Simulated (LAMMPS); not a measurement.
# Quenching a melt: 55SiO₂–25B₂O₃–10CaO–10K₂O (mol %) glass

68 atoms are held at 3000 K as a melt and then, over the shaded 135 ps, cooled to 300 K at 20 K/ps at fixed volume, with Guillot and Sator's pair potential (2007) with the boron terms of Wang and co-workers (2018) in LAMMPS; after 10 ps more at zero pressure the cell has 2.50 g/cm³. Dots are single snapshots, and so few atoms make the temperature jump about.

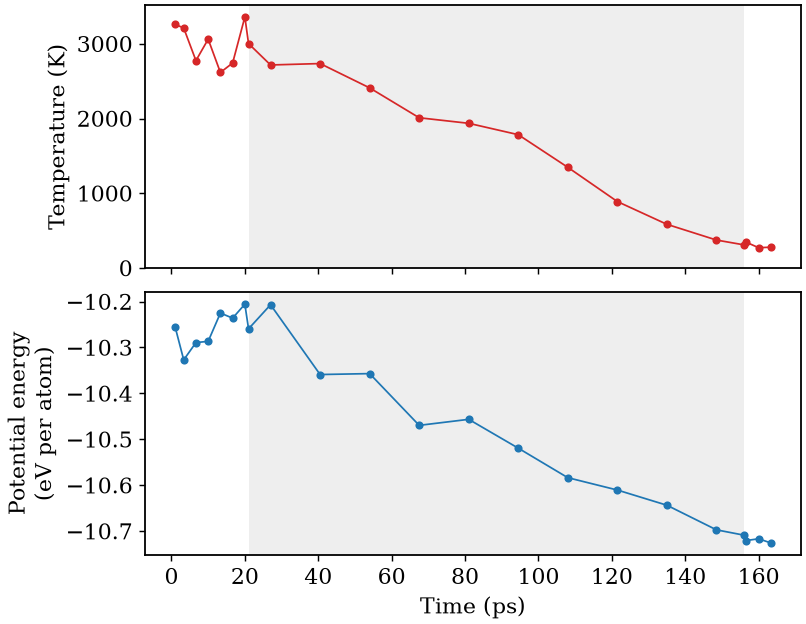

From the melt to the end the potential energy falls by 0.47 eV per atom. Atoms that swing about fixed places lose 3/2 k_B of it for each kelvin, 0.34 eV from the mean 2927 K of the melt to 275 K; the other 0.13 eV goes with the change of structure, and with the wider swings of a melt. 20 K/ps is 2 × 10¹³ K/s, far faster than a real melt is cooled.

Unless a measurement is named, the values are calculated.

Run time: 54 s on 1 thread of Arm Neoverse V1, shared host (LAMMPS, preparing the cell, K4Ca2Si11B10O41, 68 atoms).
